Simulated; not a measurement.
# Ge3Cl2: one candidate structure

Aim: relax Ge3Cl2 from this start, Mg3P2 type (Pn-3m, No. 224), and see where it ends.

Computed with an electronic-structure code (DFT PBE, scalar-relativistic, plane waves, PAW, unless a step's input says otherwise).

**1. The system as given**

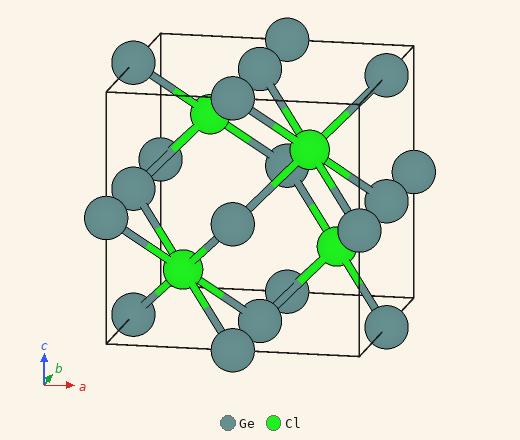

The starting structure, seen slightly off an axis (germanium teal, chlorine green). Atoms on the faces are drawn again on the opposite ones.

Structure file:

```cif
data_structure
_symmetry_space_group_name_H-M 'P 1'
_symmetry_Int_Tables_number 1
_cell_length_a 6.2229
_cell_length_b 6.2229
_cell_length_c 6.2229
_cell_angle_alpha 90.000
_cell_angle_beta 90.000
_cell_angle_gamma 90.000
_cell_volume 240.97
loop_
_atom_site_label
_atom_site_type_symbol
_atom_site_fract_x
_atom_site_fract_y
_atom_site_fract_z
_atom_site_occupancy
Ge1 Ge 0.00000 0.50000 0.50000 1
Ge2 Ge 0.00000 0.50000 0.00000 1
Ge3 Ge 0.50000 0.00000 0.50000 1
Ge4 Ge 0.00000 0.00000 0.50000 1
Ge5 Ge 0.50000 0.00000 0.00000 1
Ge6 Ge 0.50000 0.50000 0.00000 1
Cl1 Cl 0.25000 0.25000 0.25000 1
Cl2 Cl 0.25000 0.75000 0.75000 1
Cl3 Cl 0.75000 0.75000 0.25000 1
Cl4 Cl 0.75000 0.25000 0.75000 1
```

**2. A first look at the start**

input.yaml reads:

```yaml
crystal:
  lattice:
    - [6.2228519083, 0.0, 0.0]
    - [0.0, 6.2228519083, 0.0]
    - [0.0, 0.0, 6.2228519083]
  atoms:
    - { symbol: Ge, position: [0.0, 0.5, 0.5] }
    - { symbol: Ge, position: [0.0, 0.5, 0.0] }
    - { symbol: Ge, position: [0.5, 0.0, 0.5] }
    - { symbol: Ge, position: [0.0, 0.0, 0.5] }
    - { symbol: Ge, position: [0.5, 0.0, 0.0] }
    - { symbol: Ge, position: [0.5, 0.5, 0.0] }
    - { symbol: Cl, position: [0.25, 0.25, 0.25] }
    - { symbol: Cl, position: [0.25, 0.75, 0.75] }
    - { symbol: Cl, position: [0.75, 0.75, 0.25] }
    - { symbol: Cl, position: [0.75, 0.25, 0.75] }
basis:
  ecutwfc: 420
kpoints:
  mp_grid: { grid: [4, 4, 4] }
hamiltonian:
  xc: pbe
scf:
  occupations: { method: gaussian, width: 0.1 }
  lower_state_search: "off"
output:
  forces: true
  stress: true
  eigenvalues: true
```

Launch:

```sh
dft run input.yaml --threads 1 --pin off --max-ram 2560MiB --backend cpu --events-out ev --progress --plain --runs-dir out
```

Standard output, cut to the lines that bear on the results:

```text
[...]
SCF converged after 7 iterations
Free energy (F): -30081.991560 eV
[...]
E sigma→0 (E₀):  -30081.964616 eV
Entropy (-TS):   -0.053888 eV (-5.389 meV/atom)
Fermi energy:    7.339455 eV
[...]
--- Forces (eV/Å), atoms counted from 1 ---
  atom   1  Ge    -0.00000000    -0.00000000     0.00000000
  atom   2  Ge     0.00000000    -0.00000000     0.00000000
  atom   3  Ge     0.00000000    -0.00000000    -0.00000000
  atom   4  Ge    -0.00000000     0.00000000     0.00000000
  atom   5  Ge    -0.00000000    -0.00000000    -0.00000000
  atom   6  Ge    -0.00000000     0.00000000     0.00000000
  atom   7  Cl     0.00000000    -0.00000000     0.00000000
  atom   8  Cl     0.00000000    -0.00000000    -0.00000000
[...]
--- Stress (GPa, compression-positive) ---
        6.990523       0.000000       0.000000
       -0.000000       6.990523       0.000000
        0.000000       0.000000       6.990523
  P = ⅓ Tr σ = 6.9905 GPa (69.905 kbar)
--- Band table (eV; the first three rows and the last of 10) ---
[...]
```

Run time: 5.4 s. Hardware: 1 thread of Intel Xeon 6975P-C (Granite Rapids), shared host; peak memory 0.57 GiB.

From the probe: pressure 7.0 GPa, largest force 0.00 eV/Å, gap on this mesh none (metal). With stress or forces this large, a rough relaxation on a coarse mesh goes ahead of the careful one.

**3. Rough relaxation on the coarse mesh**

Changes to input.yaml since step 2:

```diff
@@ -29 +29,6 @@
   eigenvalues: true
+relax:
+  adjacent_minimum: "off"
+  f_tol: 0.04
+  max_steps: 70
+  cell: { stress_tol: 0.4 }
```

Launch:

```sh
dft run input.yaml --threads 1 --pin off --max-ram 2560MiB --backend cpu --events-out ev --progress --plain --runs-dir out
```

Standard output:

```text
Warning: RAYON_NUM_THREADS=1 ignored (pool sized by the plan → 1); use --threads N
Engine: dft, x86_64-unknown-linux-gnu
Pseudopotentials: kind: paw
Pseudopotential: Ge, paw, valence charge 14, recommended cutoff 420 eV (normal), Ge.paw
Pseudopotential: Cl, paw, valence charge 7, recommended cutoff 420 eV (normal), Cl.paw
Functional definition: PBE
  parameter kappa = 0.804
  parameter beta = 0.06672455060314922
  exchange = pbe_x(kappa = kappa, mu = beta*pi^2/3)
  correlation = pbe_c(beta = beta)
Crystal: 10 atoms, lattice volume = 240.973 Å³
Basis set: ecut = 420 eV, 4729 PW (Γ), exchange–correlation on 90×90×90 points (8 copies of the dense FFT grid, shifted against one another)
Bands: 68, of which v1, the nominal top of the filled ones, is band 56 counted from 1 (55 counted from 0)
Symmetry: 48 space group operations
Space group: Pn-3m (ITA 224), of the structure as read, at distance tolerance 6.2e-5 Å
k-points: 10 of 64
Non-local potential: Ge, projectors of the file, l = 0: 2, l = 1: 2, l = 2: 3, l = 3: 1
Non-local potential: Cl, projectors of the file, l = 0: 2, l = 1: 2, l = 2: 2
PAW form: soft (Blöchl's): semilocal exchange-correlation on the pseudo side does not see the compensation charge
PAW one-centre angular grid: Ge, 590 points (default); XC on 64 Gauss nodes
PAW one-centre angular grid: Cl, 110 points (default); XC on 64 Gauss nodes
Initial density: superposition of atomic densities (neutral atoms: chi_scale 0, normalization atom), corrected by the library's trained network
Initial wavefunctions: pseudopotential atomic-orbital guess
Functional: x = pbe(κ = 0.804, μ = 0.2195149727645171), c = pbe(β = 0.06672455060314922)
SCF iter   1: F=—  HF=-30082.007743 eV  |F-HF|=—  |Δ(HF+E_count)|=         —  Δρ=3.37e-3  dr2=3.58e-2  ethr=1.77e-3  ⟨swp⟩=5.9  Hψ=2391  notcnv=0
preconditioner: auto → LDOS  [metal: Δε(μ)=0.060 eV  Ē_g=18.672 eV  σ=0.100 eV  W_gap=0.32  n_scr=56 (ndim 8)  ℏωp=25.3 eV  f_vac=0.087  D(μ)=10.33/eV (n_scr^D=80)  β→1.0]
SCF iter   2: F=—  HF=-30081.991436 eV  |F-HF|=—  |Δ(HF+E_count)|=   1.63e-2  Δρ=1.16e-3  dr2=2.84e-3  ethr=3.20e-5  ⟨swp⟩=2.0  Hψ=1052  notcnv=0
SCF iter   3: F=—  HF=-30081.991907 eV  |F-HF|=—  |Δ(HF+E_count)|=   4.71e-4  Δρ=5.17e-4  dr2=6.16e-4  ethr=2.54e-6  ⟨swp⟩=2.0  Hψ=1220  notcnv=0
SCF iter   4: F=—  HF=-30081.991692 eV  |F-HF|=—  |Δ(HF+E_count)|=   2.15e-4  Δρ=2.47e-4  dr2=1.91e-4  ethr=5.50e-7  ⟨swp⟩=2.0  Hψ=1214  notcnv=0
SCF iter   5: F=—  HF=-30081.991589 eV  |F-HF|=—  |Δ(HF+E_count)|=   1.03e-4  Δρ=4.82e-5  dr2=1.08e-5  ethr=1.70e-7  ⟨swp⟩=2.0  Hψ=1216  notcnv=0
SCF iter   6: F=—  HF=-30081.991560 eV  |F-HF|=—  |Δ(HF+E_count)|=   2.87e-5  Δρ=1.48e-5  dr2=9.81e-7  ethr=9.63e-9  ⟨swp⟩=3.0  Hψ=1285  notcnv=0
SCF iter   7: F=-30081.991560 eV  HF=-30081.991560 eV  |F-HF|=1.08e-8  |Δ(HF+E_count)|=   8.33e-8  Δρ=2.15e-6  dr2=1.90e-8  ethr=8.93e-11  ⟨swp⟩=6.7  Hψ=3186  notcnv=0
SCF 1 converged in 7 iterations: F = -30081.991560 eV  dr2 = 1.90e-8
relax step   1: F+E_penalty+E_count = -30081.99155990 eV  Δ(F+E_penalty+E_count) = +0.000e0 eV  max|allowed force component| = 3.423e-17 eV/Å  Δτ_max = 0.0000 Å  P = +6.991 GPa  Ω = 240.973 Å³  (7 SCF iters, dr2 threshold 1.00e-7 eV, accepted)
Crystal: 10 atoms, lattice volume = 277.961 Å³
Basis set: ecut = 420 eV, 5449 PW (Γ), exchange–correlation on 90×90×90 points (8 copies of the dense FFT grid, shifted against one another)
Initial density: handed on by an earlier stage of this run
Initial wavefunctions: those handed on with the density
iter 1 solved again at ethr=3.48e-4 eV; its pass at ethr=3.10e-3 eV (dr2=3.90e-1 eV) is discarded
SCF iter   1: F=—  HF=-30082.929359 eV  |F-HF|=—  |Δ(HF+E_count)|=         —  Δρ=7.16e-3  dr2=3.95e-1  ethr=3.48e-4  ⟨swp⟩=1.0  Hψ=2999  notcnv=0
preconditioner: auto → LDOS  [metal: Δε(μ)=0.027 eV  Ē_g=6.703 eV  σ=0.100 eV  W_gap=0.15  n_scr=56 (ndim 8)  ℏωp=14.8 eV  f_vac=0.129  D(μ)=10.37/eV (n_scr^D=80)  β→1.0]
SCF iter   2: F=—  HF=-30082.810449 eV  |F-HF|=—  |Δ(HF+E_count)|=   1.19e-1  Δρ=2.95e-3  dr2=4.40e-2  ethr=3.48e-4  ⟨swp⟩=2.0  Hψ=976  notcnv=0
SCF iter   3: F=—  HF=-30082.813932 eV  |F-HF|=—  |Δ(HF+E_count)|=   3.48e-3  Δρ=2.07e-3  dr2=1.21e-2  ethr=3.93e-5  ⟨swp⟩=2.2  Hψ=1263  notcnv=0  defer=2
SCF iter   4: F=—  HF=-30082.803482 eV  |F-HF|=—  |Δ(HF+E_count)|=   1.05e-2  Δρ=4.89e-4  dr2=6.99e-4  ethr=1.08e-5  ⟨swp⟩=2.0  Hψ=1257  notcnv=0  defer=2
SCF iter   5: F=—  HF=-30082.803810 eV  |F-HF|=—  |Δ(HF+E_count)|=   3.28e-4  Δρ=9.43e-5  dr2=3.49e-5  ethr=6.24e-7  ⟨swp⟩=2.0  Hψ=1251  notcnv=0  defer=2
SCF iter   6: F=—  HF=-30082.803858 eV  |F-HF|=—  |Δ(HF+E_count)|=   4.76e-5  Δρ=2.10e-5  dr2=1.91e-6  ethr=3.11e-8  ⟨swp⟩=2.0  Hψ=916  notcnv=0  defer=2
SCF iter   7: F=-30082.803860 eV  HF=-30082.803860 eV  |F-HF|=1.27e-7  |Δ(HF+E_count)|=   1.89e-6  Δρ=4.84e-6  dr2=8.90e-8  ethr=8.93e-10  ⟨swp⟩=7.5  Hψ=2595  notcnv=0
SCF 2 converged in 7 iterations: F = -30082.803860 eV  dr2 = 8.90e-8
relax step   2: F+E_penalty+E_count = -30082.80385976 eV  Δ(F+E_penalty+E_count) = -8.123e-1 eV  max|allowed force component| = 3.932e-17 eV/Å  Δτ_max = 0.0000 Å  P = +0.772 GPa  Ω = 277.961 Å³  energy of the carried Pulay correction = -3.273e-3 eV  (7 SCF iters, dr2 threshold 1.00e-6 eV, accepted)
Crystal: 10 atoms, lattice volume = 283.352 Å³
Basis set: ecut = 420 eV, 5497 PW (Γ), exchange–correlation on 90×90×90 points (8 copies of the dense FFT grid, shifted against one another)
iter 1 solved again at ethr=6.24e-6 eV; its pass at ethr=3.10e-3 eV (dr2=6.99e-3 eV) is discarded
SCF iter   1: F=—  HF=-30082.821267 eV  |F-HF|=—  |Δ(HF+E_count)|=         —  Δρ=9.65e-4  dr2=7.13e-3  ethr=6.24e-6  ⟨swp⟩=1.2  Hψ=2875  notcnv=0
preconditioner: auto → LDOS  [metal: Δε(μ)=0.034 eV  Ē_g=8.319 eV  σ=0.100 eV  W_gap=0.18  n_scr=56 (ndim 8)  ℏωp=15.9 eV  f_vac=0.128  D(μ)=11.06/eV (n_scr^D=80)  β→1.0]
SCF iter   2: F=—  HF=-30082.819258 eV  |F-HF|=—  |Δ(HF+E_count)|=   2.01e-3  Δρ=3.97e-4  dr2=9.07e-4  ethr=6.24e-6  ⟨swp⟩=2.6  Hψ=1095  notcnv=0
SCF iter   3: F=—  HF=-30082.819224 eV  |F-HF|=—  |Δ(HF+E_count)|=   3.36e-5  Δρ=3.02e-4  dr2=2.52e-4  ethr=8.10e-7  ⟨swp⟩=2.0  Hψ=1195  notcnv=0
SCF iter   4: F=—  HF=-30082.818994 eV  |F-HF|=—  |Δ(HF+E_count)|=   2.30e-4  Δρ=6.06e-5  dr2=1.25e-5  ethr=2.25e-7  ⟨swp⟩=2.0  Hψ=1248  notcnv=0
SCF iter   5: F=-30082.819003 eV  HF=-30082.819002 eV  |F-HF|=5.22e-7  |Δ(HF+E_count)|=   8.14e-6  Δρ=1.12e-5  dr2=5.20e-7  ethr=8.93e-10  ⟨swp⟩=4.0  Hψ=2977  notcnv=0
SCF 3 converged in 5 iterations: F = -30082.819003 eV  dr2 = 5.20e-7
relax step   3: F+E_penalty+E_count = -30082.81900296 eV  Δ(F+E_penalty+E_count) = -1.514e-2 eV  max|allowed force component| = 3.978e-17 eV/Å  Δτ_max = 0.0000 Å  P = +0.164 GPa  Ω = 283.352 Å³  energy of the carried Pulay correction = -3.711e-3 eV  (5 SCF iters, dr2 threshold 1.00e-6 eV, accepted)
Initial wavefunctions: pseudopotential atomic-orbital guess (no wavefunctions were taken with the density)
iter 1 solved again at ethr=9.57e-7 eV; its pass at ethr=3.10e-3 eV (dr2=1.07e-3 eV) is discarded
SCF iter   1: F=—  HF=-30082.585828 eV  |F-HF|=—  |Δ(HF+E_count)|=         —  Δρ=2.35e-3  dr2=9.29e-4  ethr=9.57e-7  ⟨swp⟩=4.0  Hψ=4016  notcnv=0
preconditioner: auto → LDOS  [metal: Δε(μ)=0.051 eV  Ē_g=8.310 eV  σ=0.100 eV  W_gap=0.27  n_scr=56 (ndim 8)  ℏωp=15.9 eV  f_vac=0.127  D(μ)=11.32/eV (n_scr^D=80)  β→1.0]
SCF iter   2: F=—  HF=-30082.827037 eV  |F-HF|=—  |Δ(HF+E_count)|=   2.41e-1  Δρ=2.27e-4  dr2=2.73e-4  ethr=8.30e-7  ⟨swp⟩=4.1  Hψ=1649  notcnv=0
SCF iter   3: F=—  HF=-30082.826362 eV  |F-HF|=—  |Δ(HF+E_count)|=   6.75e-4  Δρ=1.46e-4  dr2=6.25e-5  ethr=2.44e-7  ⟨swp⟩=2.1  Hψ=1247  notcnv=0
SCF iter   4: F=—  HF=-30082.827142 eV  |F-HF|=—  |Δ(HF+E_count)|=   7.80e-4  Δρ=7.34e-5  dr2=2.74e-5  ethr=5.58e-8  ⟨swp⟩=2.0  Hψ=1246  notcnv=0
SCF iter   5: F=—  HF=-30082.827211 eV  |F-HF|=—  |Δ(HF+E_count)|=   6.88e-5  Δρ=1.62e-5  dr2=1.43e-6  ethr=2.45e-8  ⟨swp⟩=2.1  Hψ=1250  notcnv=0
SCF iter   6: F=—  HF=-30082.827157 eV  |F-HF|=—  |Δ(HF+E_count)|=   5.37e-5  Δρ=3.31e-6  dr2=7.71e-8  ethr=1.27e-9  ⟨swp⟩=2.0  Hψ=907  notcnv=0
SCF iter   7: F=-30082.827157 eV  HF=-30082.827157 eV  |F-HF|=1.84e-9  |Δ(HF+E_count)|=   6.46e-8  Δρ=6.54e-7  dr2=2.35e-9  ethr=5.71e-12  ⟨swp⟩=3.1  Hψ=2443  notcnv=0
SCF 4 converged in 7 iterations: F = -30082.827157 eV  dr2 = 2.35e-9
relax step   4: F+E_penalty+E_count = -30082.82715695 eV  Δ(F+E_penalty+E_count) = -8.154e-3 eV  max|allowed force component| = 4.325e-17 eV/Å  Δτ_max = 0.0000 Å  P = +0.229 GPa  Ω = 283.352 Å³  stress off target by 2.29e-1 GPa  SCF on the basis re-selected at this cell (its energy is not comparable with the rows above)  (7 SCF iters)
basis re-selected at this cell: Δ(F+E_penalty+E_count) = -8.154e-3 eV, ΔP = +0.065 GPa vs the last step (what re-selecting the basis moved, of the pressure what is left beyond the Pulay correction that the steps carried, after the strain that the cell walked since its last selection, with what the two solves' SCF thresholds leave and, on support functions, any second-order correction that the steps lacked; it is no measure of the basis error at this ecutwfc). This SCF's stress stands 2.29e-1 GPa from its target on what of the cell is left free (relax.cell.stress_tol is 4.00e-1 GPa) and its largest allowed force component is 4.33e-17 eV/Å (relax.f_tol is 4.00e-2 eV/Å): within both
SCF converged after 7 iterations
Free energy (F): -30082.827157 eV
Harris-Foulkes:  -30082.827157 eV  (|F-HF|=1.84e-9)
Internal energy: -30082.771648 eV  (E = F + TS)
E sigma→0 (E₀):  -30082.799403 eV
Entropy (-TS):   -0.055509 eV (-5.551 meV/atom)
Fermi energy:    5.598555 eV
--- Per-component energies (eV) ---
  E_band       = -1268.315589
  E_kinetic    = 1289.435192
  E_local      = -17335.256909  (includes V_loc(G=0)·N_el)
  E_nonlocal   = 2590.981974
  E_hartree    = 7421.259906
  E_xc         = -872.370655
  E_vxc        = -861.097939  (∫ρ·V_xc dr)
  E_paw        = -14717.453132  (= ΣΔE_a)
  E_vpaw       = -1794.903294  (= ΣTr[D̂ρ^β])
  E_aug_tail   = 0.002404  (compensation charges beyond the density's cutoff)
  E_ewald      = -8459.370429
  E_smearing   = -0.055509  (= −TS)
  E_closure    = -0.000000  (closes the sum)
  Σ components = -30082.827157   (vs F -30082.827157, Δ=0.00e0)
--- Forces (eV/Å), atoms counted from 1 ---
  atom   1  Ge     0.00000000     0.00000000    -0.00000000
  atom   2  Ge    -0.00000000     0.00000000     0.00000000
  atom   3  Ge     0.00000000    -0.00000000    -0.00000000
  atom   4  Ge    -0.00000000    -0.00000000    -0.00000000
  atom   5  Ge    -0.00000000    -0.00000000     0.00000000
  atom   6  Ge     0.00000000     0.00000000     0.00000000
  atom   7  Cl    -0.00000000    -0.00000000    -0.00000000
  atom   8  Cl     0.00000000    -0.00000000     0.00000000
  atom   9  Cl    -0.00000000    -0.00000000     0.00000000
  atom  10  Cl    -0.00000000     0.00000000     0.00000000
  max |Σ_I F_I| component: 1.17e-17 eV/Å
--- Stress (GPa, compression-positive) ---
        0.228718       0.000000       0.000000
        0.000000       0.228718       0.000000
        0.000000       0.000000       0.228718
  P = ⅓ Tr σ = 0.2287 GPa (2.287 kbar)
--- Band table (eV; the first three rows and the last of 10) ---
  k-point 0: bands = ["-20.0277", "-20.0247", "-20.0247", "-20.0172", "-20.0172", "-20.0119", "-19.9965", "-19.9965", "-19.9965", "-19.9936", "-19.9936", "-19.9936", "-19.9927", "-19.9927", "-19.9927", "-19.9912", "-19.9912", "-19.9912", "-19.9393", "-19.9247", "-19.9247", "-19.9125", "-19.9125", "-19.9125", "-19.9122", "-19.9122", "-19.9122", "-19.8986", "-19.8986", "-19.8857", "-11.4036", "-11.0978", "-11.0978", "-11.0978", "-4.2651", "-4.2651", "-3.0879", "-1.9409", "-1.8159", "-1.8159", "-0.6824", "-0.6824", "-0.6824", "-0.0082", "-0.0082", "-0.0082", "0.8140", "0.8140", "0.8140", "2.0469", "3.0829", "3.0829", "3.2428", "3.2428", "3.2428", "5.5949", "5.5949", "5.5949", "6.4948", "6.4948", "6.4948", "7.6195", "7.6195", "7.6195", "8.8296", "8.9414", "8.9414", "8.9414"]
  k-point 1: bands = ["-20.0269", "-20.0249", "-20.0233", "-20.0180", "-20.0164", "-20.0126", "-19.9961", "-19.9960", "-19.9960", "-19.9940", "-19.9932", "-19.9932", "-19.9929", "-19.9929", "-19.9925", "-19.9914", "-19.9914", "-19.9914", "-19.9368", "-19.9264", "-19.9212", "-19.9132", "-19.9132", "-19.9125", "-19.9122", "-19.9120", "-19.9120", "-19.9027", "-19.8973", "-19.8883", "-11.3611", "-11.1450", "-11.0973", "-11.0973", "-4.1233", "-4.0753", "-3.2976", "-2.6232", "-1.9554", "-1.9081", "-0.6535", "-0.6535", "-0.0703", "-0.0703", "0.3349", "0.4380", "0.7354", "0.7354", "0.9217", "1.6683", "2.4059", "2.7346", "3.6508", "3.6508", "4.1704", "5.6741", "5.6741", "5.9937", "5.9937", "6.0343", "6.6630", "7.0646", "7.3380", "7.3380", "8.2315", "8.2683", "9.1977", "9.1977"]
  k-point 2: bands = ["-20.0257", "-20.0257", "-20.0204", "-20.0204", "-20.0144", "-20.0144", "-19.9955", "-19.9955", "-19.9951", "-19.9951", "-19.9935", "-19.9935", "-19.9924", "-19.9924", "-19.9920", "-19.9920", "-19.9918", "-19.9918", "-19.9312", "-19.9312", "-19.9137", "-19.9137", "-19.9124", "-19.9124", "-19.9122", "-19.9122", "-19.9120", "-19.9120", "-19.8935", "-19.8935", "-11.2554", "-11.2554", "-11.0969", "-11.0969", "-3.7454", "-3.7454", "-3.5138", "-3.5138", "-1.9671", "-1.9671", "-0.6250", "-0.6250", "-0.1220", "-0.1220", "0.6551", "0.6551", "1.1341", "1.1341", "1.4736", "1.4736", "1.7239", "1.7239", "4.3934", "4.3934", "5.0214", "5.0214", "5.6466", "5.6466", "5.9543", "5.9543", "6.9461", "6.9461", "7.0490", "7.0490", "7.2283", "7.2283", "9.4524", "9.4524"]
  k-point 9: bands = ["-20.0194", "-20.0194", "-20.0194", "-20.0193", "-20.0193", "-20.0193", "-19.9947", "-19.9947", "-19.9947", "-19.9932", "-19.9932", "-19.9932", "-19.9923", "-19.9923", "-19.9923", "-19.9919", "-19.9919", "-19.9919", "-19.9165", "-19.9136", "-19.9136", "-19.9131", "-19.9131", "-19.9131", "-19.9131", "-19.9131", "-19.9131", "-19.9122", "-19.9122", "-19.9121", "-11.1940", "-11.1940", "-11.1940", "-11.1103", "-3.9168", "-3.9168", "-3.9168", "-2.3562", "-2.3562", "-2.3562", "-0.2787", "-0.0394", "-0.0394", "-0.0394", "0.0337", "0.0337", "0.7422", "0.7422", "0.7422", "2.7348", "2.7348", "2.7348", "5.0192", "5.0192", "5.0192", "5.5104", "5.5104", "5.5834", "6.3315", "6.3315", "6.3315", "6.4125", "6.8721", "6.8721", "6.8721", "7.7639", "7.7639", "7.7639"]
--- Relaxed structure (3 steps of the walk, 3 accepted, 1 SCFs on fresh bases) ---
  F+E_penalty+E_count = -30082.82715695 eV   max|allowed force component| = 4.325e-17 eV/Å   (the final SCF, on the basis selected at the relaxed cell)
  cell:  # Å, volume = 283.3517 Å³
    - [6.568132726957258, -3.8679093049776984e-33, 8.9876730738071e-34]
    - [-2.840746667971173e-33, 6.568132726957258, -3.851859888774472e-34]
    - [-1.5407439555097887e-33, 0.0, 6.568132726957258]
  atoms:
    - { symbol: Ge, position: [4.467017578694562e-34, 0.5, 0.5] }
    - { symbol: Ge, position: [5.447079172172585e-34, 0.5, 1.6427315294629145e-33] }
    - { symbol: Ge, position: [0.5, -1.1192529069596457e-34, 0.5] }
    - { symbol: Ge, position: [1.4236684199996522e-34, -9.12924150437957e-35, 0.5] }
    - { symbol: Ge, position: [0.5, -2.1508966895680892e-34, -1.5160327774113147e-33] }
    - { symbol: Ge, position: [0.5, 0.5, -3.180364348572594e-34] }
    - { symbol: Cl, position: [0.25, 0.25, 0.25] }
    - { symbol: Cl, position: [0.25, 0.75, 0.75] }
    - { symbol: Cl, position: [0.75, 0.75, 0.25] }
    - { symbol: Cl, position: [0.75, 0.25, 0.75] }
```

Run time: 28 s. Hardware: 1 thread of Intel Xeon 6975P-C (Granite Rapids), shared host; peak memory 0.61 GiB.

Step by step:

```csv
step,energy from step 1 (eV/cell),largest force component (eV/Å),pressure (GPa),volume (Å³)
1,0.0000,0.0000,6.99,240.97
2,-0.8123,0.0000,0.77,277.96
3,-0.8274,0.0000,0.16,283.35
4,-0.8356,0.0000,0.23,283.35
```

Step 1 is the start. Step 4 repeats the geometry before it on a plane-wave basis chosen anew for that cell, so its energy need not be comparable with the rows above.

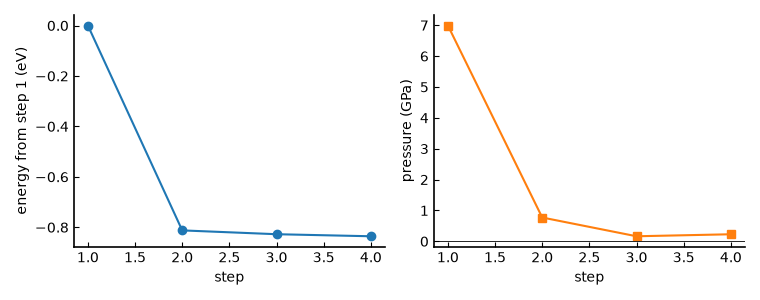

Energy and pressure along the relaxation.

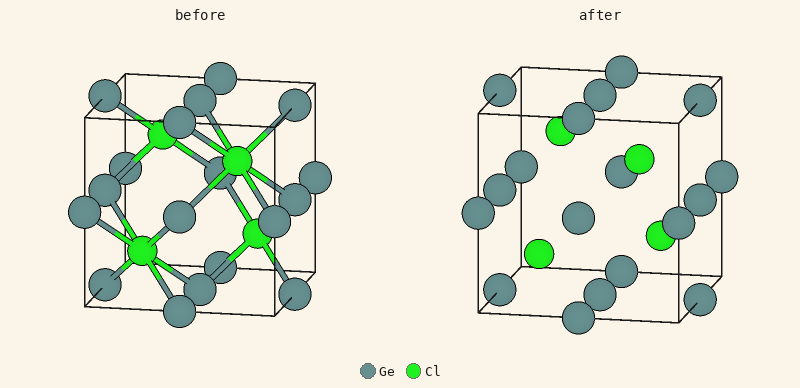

Before and after, at one scale.

|  | before | after | change |
| --- | --- | --- | --- |
| a (Å) | 6.223 | 6.568 | +5.5 % |
| b (Å) | 6.223 | 6.568 | +5.5 % |
| c (Å) | 6.223 | 6.568 | +5.5 % |
| volume (Å³/atom) | 24.10 | 28.34 | +17.6 % |
| shortest distance (Å) | 2.695 | 2.844 | +5.5 % |
| space group (0.01 Å) | Pn-3m | Pn-3m | same |

The run keeps the 48 symmetry operations of the start, so it could not have lowered the symmetry.

(Continued in part 2 of 2.)
